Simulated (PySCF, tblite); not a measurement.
**C₂H₈BClP₂: geometry, infrared bands and NMR shifts**

Wanted: the infrared bands and NMR shifts of C₂H₈BClP₂ (`C=C[B@-](P)([PH3+])Cl`), by calculation.

The runs use tblite 0.8.0 and PySCF 2.14.0, with density-fitted response routines of our own; the level of theory stands in each step. All values are computed, except where a source is named. Atoms are numbered from 0 throughout.

### 1 The starting structure

14 atoms, charge 0, multiplicity 1; geometry from: force field or distance geometry start.

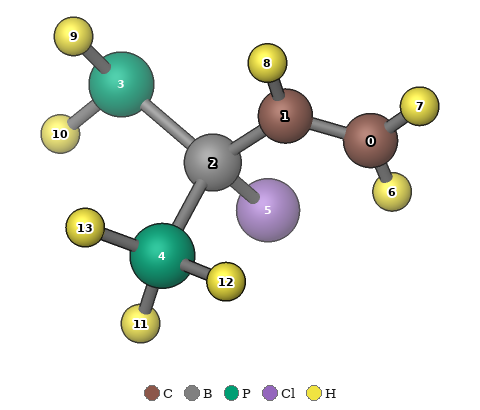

The starting geometry (carbon brown, boron grey, phosphorus teal, chlorine purple, hydrogen yellow), atoms numbered.

### 2 Optimising the geometry with GFN2-xTB

What the job is given:

```
{"job": {"kind": "relax", "xc": "GFN2-xTB", "basis": "xTB"}, "charge": 0, "multiplicity": 1}
C      2.288600    -0.285200     0.236300
C      1.165200     0.027800     0.893800
B     -0.111500     0.369300     0.110000
P     -1.142300     1.830700     0.841200
P     -1.174900    -1.198400    -0.057400
Cl     0.424100     0.945300    -1.583000
H      2.361000    -0.305100    -0.836400
H      3.165300    -0.515700     0.819500
H      1.154600     0.029500     1.995300
H     -1.591900     1.597100     2.210000
H     -2.265800     2.137000    -0.031900
H     -1.808700    -1.100200    -1.310000
H     -0.318700    -2.288400     0.036800
H     -2.145700    -1.244300     0.933800
```

Run with:

```sh
> OMP_NUM_THREADS=1 python probes_run.py task.json out
```

One launch serves the whole session: the jobs run in the order shown.

Output:

```text
step      E/eV     max force
  0    -519.51977    2.230
  1    -519.73974    1.925
  2    -520.21993    1.895
  3    -520.50383    2.127
  4    -520.62999    1.287
  5    -520.67779    0.708
  6    -520.71226    0.685
  7    -520.73176    0.547
  8    -520.74765    0.345
  9    -520.75687    0.272
 10    -520.76814    0.347
 11    -520.77887    0.395
 12    -520.78843    0.319
 13    -520.79611    0.233
 14    -520.80246    0.198
 15    -520.80746    0.168
 16    -520.81138    0.163
 17    -520.81490    0.199
 18    -520.81867    0.197
 19    -520.82242    0.175
 20    -520.82583    0.132
 21    -520.82927    0.155
 22    -520.83339    0.177
 23    -520.83826    0.201
 24    -520.84291    0.187
 25    -520.84654    0.150
 26    -520.84964    0.146
 27    -520.85347    0.184
 28    -520.85860    0.248
 29    -520.86444    0.296
 30    -520.87045    0.319
 31    -520.87702    0.324
 32    -520.88482    0.318
 33    -520.89393    0.294
 34    -520.90304    0.263
 35    -520.91036    0.192
 36    -520.91506    0.210
 37    -520.91862    0.210
 38    -520.92098    0.178
 39    -520.92341    0.145
 40    -520.92575    0.121
 41    -520.92810    0.102
 42    -520.93014    0.118
 43    -520.93266    0.132
 44    -520.93458    0.107
 45    -520.93575    0.074
 46    -520.93651    0.078
 47    -520.93717    0.072
 48    -520.93782    0.060
 49    -520.93836    0.048
 50    -520.93869    0.033
 51    -520.93884    0.030
 52    -520.93896    0.030
 53    -520.93911    0.032
 54    -520.93929    0.041
 55    -520.93946    0.030
 56    -520.93956    0.018
 57    -520.93961    0.021
 58    -520.93967    0.025
 59    -520.93976    0.036
 60    -520.93988    0.037
 61    -520.93997    0.027
 62    -520.94003    0.019
 63    -520.94006    0.014
 64    -520.94010    0.016
 65    -520.94013    0.018
 66    -520.94018    0.021
 67    -520.94023    0.019
 68    -520.94031    0.019
 69    -520.94040    0.022
 70    -520.94048    0.022
 71    -520.94054    0.020
 72    -520.94059    0.018
 73    -520.94064    0.015
 74    -520.94069    0.018
 75    -520.94075    0.021
 76    -520.94080    0.018
 77    -520.94083    0.011
 78    -520.94085    0.011
 79    -520.94088    0.017
 80    -520.94093    0.023
 81    -520.94101    0.035
 82    -520.94114    0.042
 83    -520.94132    0.039
 84    -520.94151    0.041
 85    -520.94170    0.036
 86    -520.94189    0.041
 87    -520.94210    0.048
 88    -520.94230    0.035
 89    -520.94245    0.033
 90    -520.94259    0.035
 91    -520.94271    0.047
 92    -520.94285    0.037
 93    -520.94298    0.028
 94    -520.94305    0.020
 95    -520.94309    0.019
 96    -520.94315    0.019
 97    -520.94319    0.011
 98    -520.94321    0.010
 99    -520.94322    0.010
```

Along the way: (not every step is listed)

```csv
step,energy from step 0 (eV),largest force (eV/Å)
0,0.0000,2.2302
1,-0.2200,1.9252
2,-0.7002,1.8946
3,-0.9841,2.1268
4,-1.1102,1.2867
5,-1.1580,0.7080
6,-1.1925,0.6847
7,-1.2120,0.5468
8,-1.2279,0.3454
16,-1.2916,0.1626
24,-1.3231,0.1875
32,-1.3650,0.3181
40,-1.4060,0.1207
48,-1.4180,0.0596
56,-1.4198,0.0181
64,-1.4203,0.0164
72,-1.4208,0.0175
80,-1.4212,0.0230
88,-1.4225,0.0354
94,-1.4233,0.0196
95,-1.4233,0.0192
96,-1.4234,0.0190
97,-1.4234,0.0109
98,-1.4234,0.0105
99,-1.4235,0.0095
```

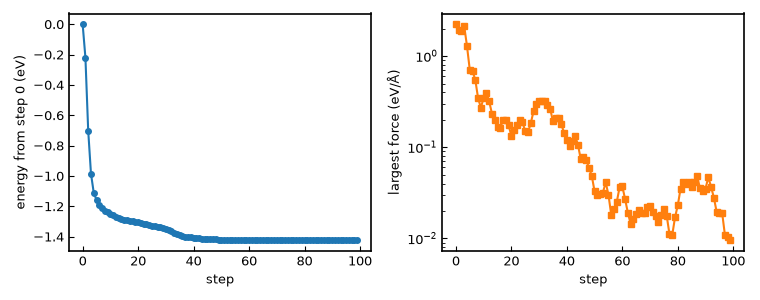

Energy and largest force along the relaxation.

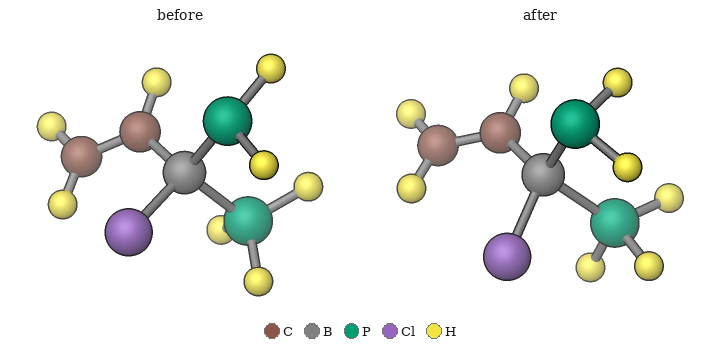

Before and after, at one scale.

Distances of close pairs at the start and the end, largest changes first:

| bond | before (Å) | after (Å) | change (Å) |
| --- | --- | --- | --- |
| P3–H9 | 1.460 | 1.392 | -0.068 |
| P3–H10 | 1.455 | 1.396 | -0.059 |
| B2–P4 | 1.902 | 1.957 | +0.056 |
| B2–P3 | 1.932 | 1.984 | +0.051 |
| C1–B2 | 1.537 | 1.582 | +0.045 |
| P4–H11 | 1.407 | 1.376 | -0.031 |
| C1–H8 | 1.102 | 1.088 | -0.014 |
| C0–C1 | 1.339 | 1.326 | -0.013 |

The final coordinates are the input of the step that follows.

### 3 Infrared spectrum with GFN2-xTB

What the job is given:

```
{"job": {"kind": "ir", "xc": "GFN2-xTB", "basis": "xTB"}, "charge": 0, "multiplicity": 1}
C      2.453695    -0.141036     0.462490
C      1.226753     0.032127     0.933539
B     -0.052147     0.437689     0.095703
P     -0.936496     2.112227     0.685862
P     -1.294085    -1.067853    -0.053827
Cl     0.150287     0.397764    -1.755876
H      2.669999    -0.028472    -0.587392
H      3.290572    -0.391229     1.094930
H      1.076696    -0.079615     2.004887
H     -1.346674     1.608100     1.916343
H     -2.178105     1.836976     0.109688
H     -2.349676    -0.814554    -0.899476
H     -0.726216    -2.144336    -0.696914
H     -1.985282    -1.758260     0.947901
```

Output:

```text
mode    cm-1     km/mol
  1      48.8      2.15
  2     112.0      2.49
  3     131.0      4.00
  4     148.7      7.78
  5     153.2      8.06
  6     172.3      2.84
  7     195.7     15.58
  8     268.6      2.55
  9     319.1      1.56
 10     406.5     15.59
 11     450.9      9.57
 12     475.9      8.27
 13     530.5      4.93
 14     573.4     34.04
 15     698.7     38.45
 16     756.1      4.54
 17     768.0      5.62
 18     916.1     16.37
 19     939.8     21.52
 20    1023.9    115.92
 21    1029.6      2.42
 22    1040.1     23.02
 23    1069.6     49.85
 24    1076.1     10.53
 25    1145.9     16.16
 26    1288.3      0.50
 27    1415.1      4.19
 28    1670.4      1.13
 29    2222.0     70.60
 30    2232.0    343.43
 31    2309.8    181.19
 32    2416.9    102.59
 33    2434.5    102.13
 34    2994.0     43.62
 35    3086.9     31.28
 36    3113.3     45.73
```

The strongest bands and the atoms that carry them (share of the mass-weighted mode):

```
cm⁻¹  km/mol                         atoms
1024   115.9  H11 33 %, H12 32 %, H13 18 %
1070    49.9  H11 46 %, H12 29 %, H13 20 %
2222    70.6             H10 69 %, H9 24 %
2232   343.4                      H13 92 %
2310   181.2             H9 73 %, H10 24 %
2417   102.6            H12 70 %, H11 27 %
2434   102.1            H11 70 %, H12 26 %
3113    45.7              H6 72 %, H7 18 %
```

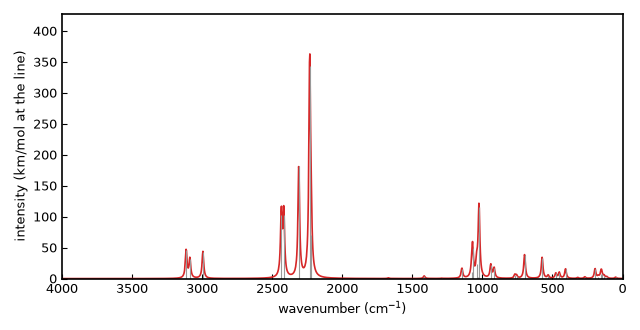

The infrared spectrum from these modes, unscaled. Lines are broadened to a width of 14 cm⁻¹ (Lorentzian).

### 4 NMR shieldings: PBE0/pcSseg-1

Same as in step 3 but for these lines:

```diff
@@ -1,2 +1,2 @@
-{"job": {"kind": "ir", "xc": "GFN2-xTB", "basis": "xTB"}, "charge": 0, "multiplicity": 1}
+{"job": {"kind": "nmr", "xc": "PBE0", "basis": "pcSseg-1"}, "charge": 0, "multiplicity": 1}
 C      2.453695    -0.141036     0.462490
```

Level: GIAO PBE0/pcSseg-1 NMR shielding, non-relativistic, gas phase.

Output:

```text
coarse grid: 13096 points
cycle   1  E = -1248.0866441976  dE =  5.467e-01  |g| = 3.942e-01  |ddm| = 3.406e+00
cycle   2  E = -1248.0772337535  dE =  9.410e-03  |g| = 4.493e-01  |ddm| = 1.354e+00
cycle   3  E = -1248.1372377967  dE = -6.000e-02  |g| = 2.864e-02  |ddm| = 7.208e-01
cycle   4  E = -1248.1373713086  dE = -1.335e-04  |g| = 1.819e-02  |ddm| = 7.624e-02
cycle   5  E = -1248.1374457787  dE = -7.447e-05  |g| = 7.835e-03  |ddm| = 3.143e-02
cycle   6  E = -1248.1374612323  dE = -1.545e-05  |g| = 2.371e-03  |ddm| = 1.081e-02
cycle   7  E = -1248.1374626363  dE = -1.404e-06  |g| = 4.013e-04  |ddm| = 2.863e-03
final grid: 112200 points
cycle   8  E = -1248.1722842548  dE = -3.100e-05  |g| = 6.424e-03  |ddm| = 3.259e-02
cycle   9  E = -1248.1722806522  dE =  3.603e-06  |g| = 7.152e-03  |ddm| = 1.590e-02
cycle  10  E = -1248.1722947192  dE = -1.407e-05  |g| = 9.844e-04  |ddm| = 9.440e-03
cycle  11  E = -1248.1722949328  dE = -2.137e-07  |g| = 3.856e-04  |ddm| = 1.562e-03
cycle  12  E = -1248.1722949722  dE = -3.939e-08  |g| = 7.080e-05  |ddm| = 4.222e-04
cycle  13  E = -1248.1722949735  dE = -1.275e-09  |g| = 1.819e-05  |ddm| = 1.003e-04
cycle  14  E = -1248.1722949736  dE = -8.049e-11  |g| = 6.197e-06  |ddm| = 3.061e-05
converged SCF energy = -1248.1722949736

GIAO shielding tensors (ppm)
atom      isotropic    diamagn.    paramagn.     s11        s22        s33       span
  0 C       51.262     252.665    -201.403    -68.240     52.008    170.017    238.257
  1 C       42.323     256.776    -214.453    -81.481     40.012    168.439    249.920
  2 B      115.204     183.000     -67.795     93.616    123.374    128.623     35.007
  3 P      564.474     965.160    -400.686    476.631    595.621    621.171    144.540
  4 P      478.738     967.199    -488.461    424.899    457.208    554.106    129.207
  5 Cl     894.950    1149.732    -254.782    814.716    863.758   1006.376    191.660
  6 H       25.472      31.536      -6.064     21.396     23.725     31.295      9.900
  7 H       25.611      28.533      -2.922     22.531     24.877     29.425      6.893
  8 H       25.413      31.130      -5.717     22.581     24.654     29.003      6.422
  9 H       30.262      29.663       0.598     25.698     27.547     37.541     11.843
 10 H       30.489      29.884       0.604     25.734     29.152     36.581     10.847
 11 H       27.867      30.694      -2.827     24.268     25.561     33.771      9.503
 12 H       27.705      30.456      -2.751     23.519     25.442     34.154     10.636
 13 H       27.142      29.250      -2.108     22.466     22.866     36.094     13.628
```

Wall time 38 s (1 thread of Arm Neoverse N1, shared host); peak memory 0.74 GiB.

The references, computed at this level on geometries of the same kind, shield at (ppm): ¹H TMS 31.72, ¹³C TMS 186.9, ³¹P H3PO4 318.4, ¹¹B BF3·OEt2 100.1, ³⁵Cl HCl 950. Their shielding less the atom's gives the shift. The references are single molecules in the gas phase, so shifts against H2O, NH3, PH3, H3PO4 or CFCl3 are not on the usual liquid scales and can be off by tens of ppm. Atoms listed in one row are averaged.

```csv
atoms,environment,σ (ppm),δ (ppm),δ scaled to CDCl3
C1,alkene CH,42.3,144.6,139.2
C0,terminal =CH2 carbon,51.3,135.7,130.5
H8,hydrogen on an alkene CH,25.41,6.30,6.05
H6,hydrogen on a terminal =CH2 carbon,25.47,6.24,5.99
H7,hydrogen on a terminal =CH2 carbon,25.61,6.11,5.86
"H11, H12, H13",hydrogen on a phosphorus bonded to B,27.57,4.15,–
"H9, H10",hydrogen on a phosphorus bonded to B,30.38,1.34,–
B2,"boron bonded to C, Cl, 2 P",115.2,-15.1,–
P4,"phosphorus bonded to B, 3 H",478.7,-160.4,–
P3,"phosphorus bonded to B, 2 H",564.5,-246.1,–
Cl5,chlorine bonded to B,895,55,–
```

The scaled column applies a straight-line fit of computed shieldings to shifts measured in CDCl3, with any fitted terms for Cl, Br or S neighbours (root-mean-square error 0.16 ppm for H, 1.9 ppm for C).

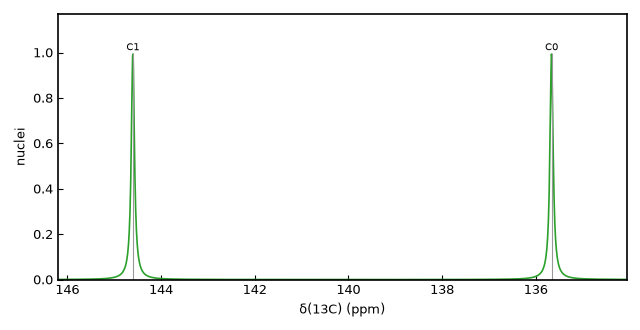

¹³C lines at the computed shifts, without couplings. Lines are broadened to a width of 0.08 ppm (Lorentzian).

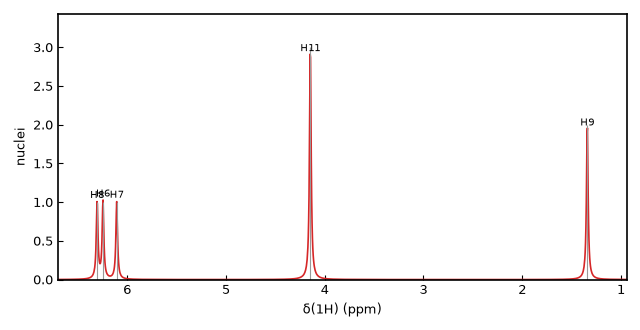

¹H lines at the computed shifts, without couplings. Lines are broadened to a width of 0.02 ppm (Lorentzian).

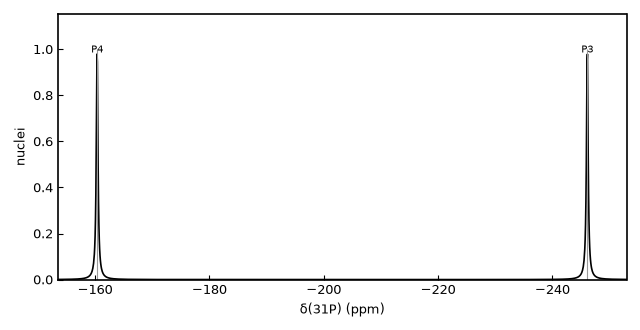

³¹P lines at the computed shifts, without couplings. Lines are broadened to a width of 0.34 ppm (Lorentzian).

Charges from the same density, by scheme (e):

| atoms | Mulliken | IAO | Hirshfeld | ESP fit |
| --- | --- | --- | --- | --- |
| C0 | -0.14 | -0.29 | -0.10 | -0.48 |
| C1 | -0.35 | -0.26 | -0.14 | -0.08 |
| B2 | -0.09 | -0.24 | -0.01 | 0.33 |
| P3 | 0.05 | 0.07 | -0.02 | -0.39 |
| P4 | 0.14 | 0.56 | 0.27 | -0.13 |
| Cl5 | -0.28 | -0.21 | -0.12 | -0.25 |

ESP fit charges:

C0 -0.48; C1 -0.08; B2 0.33; P3 -0.39; P4 -0.13; Cl5 -0.25; H6 0.18; H7 0.19; H8 0.09; H9 0.09; H10 0.10; H11 0.12; H12 0.12; H13 0.10

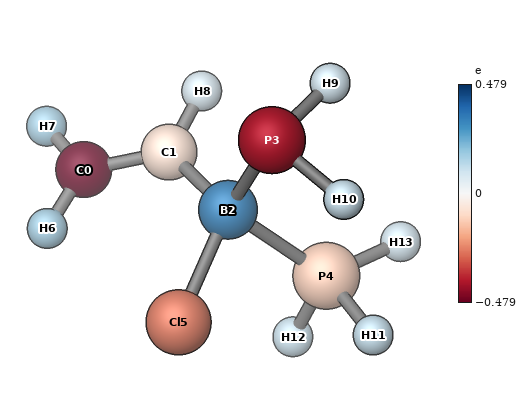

ESP fit charges, as colours on the atoms.

Mayer bond orders: C0–C1 1.99, C1–B2 0.95, B2–P3 1.00, B2–P4 0.73, B2–Cl5 0.86.

### 5 Outcome

| quantity | value |
| --- | --- |
| strongest single infrared mode (GFN2-xTB) | 2232 cm⁻¹, 343 km/mol |
| zero-point energy (GFN2-xTB) | 56.7 kcal/mol |
| ¹³C shifts against TMS (PBE0/pcSseg-1) | 144.6, 135.7 ppm |
| ¹H shifts against TMS (PBE0/pcSseg-1, means over atoms taken as alike) | 6.30, 6.24, 6.11, 4.15, 1.34 ppm |
| ¹¹B shifts against BF3·OEt2 (PBE0/pcSseg-1) | -15.1 ppm |
| ³¹P shifts against H3PO4 (PBE0/pcSseg-1) | -160.4, -246.1 ppm |
| ³⁵Cl shifts against HCl (PBE0/pcSseg-1) | 55 ppm |

**Reading.** Over 99 steps the energy fell by 1.423 eV; of the close pairs, P3–H9 changed most, 1.460 to 1.392 Å. All 36 modes are real, so the xTB geometry is a minimum. The strongest single mode, at 2232 cm⁻¹, moves mainly H13. GFN2-xTB is a fitted tight-binding method: band positions and strengths are rough. Its intensities can rank the bands wrongly. The most deshielded carbon is C1 (alkene CH), at 144.6 ppm: as expected for a trigonal carbon in a double bond. The most deshielded hydrogen is H8 (hydrogen on an alkene CH), at 6.30 ppm: attached to an sp2 carbon and in the plane of the double bond.
